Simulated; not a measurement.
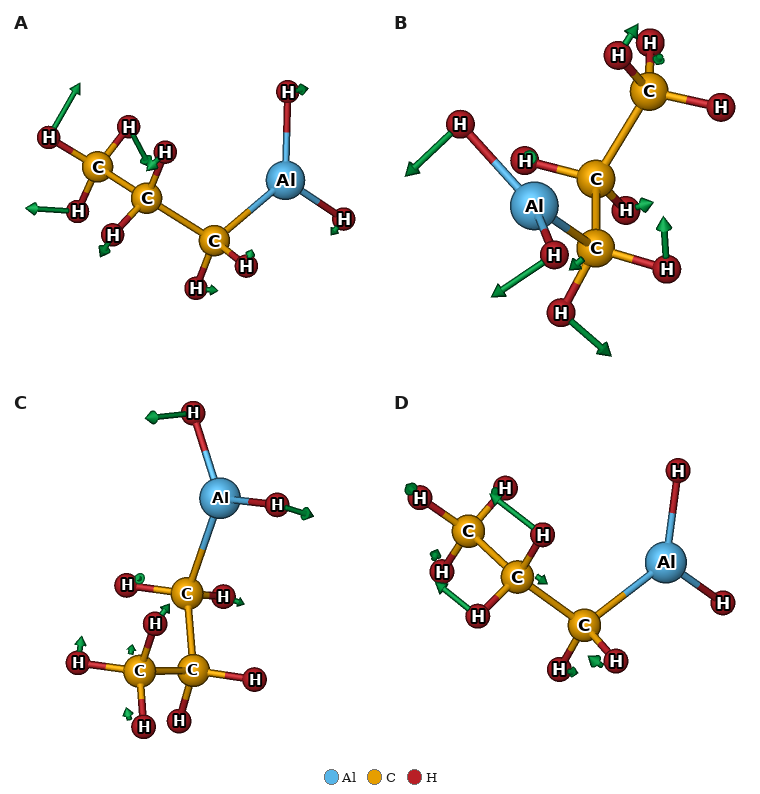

4 normal modes of one molecule or complex, as arrows. Harmonic vibrations computed with RKS PBE0-D4/def2-TZVP at a stationary point of the same level.

### Match the panels to the wavenumbers 76 cm⁻¹, 275 cm⁻¹, 689 cm⁻¹, 1361 cm⁻¹.

A: 275 cm⁻¹, a torsion or out-of-plane motion in which bond lengths and bond angles hardly change
B: 689 cm⁻¹, Al–C–H bending
C: 76 cm⁻¹, a torsion or out-of-plane motion in which bond lengths and bond angles hardly change
D: 1361 cm⁻¹

A run of the PBE0-D4/def2-TZVP vibrational analysis behind this (13 atoms in its input) took 2.6 min on 4 threads of Arm Neoverse V2. The host was shared with other jobs. The program was a development build.
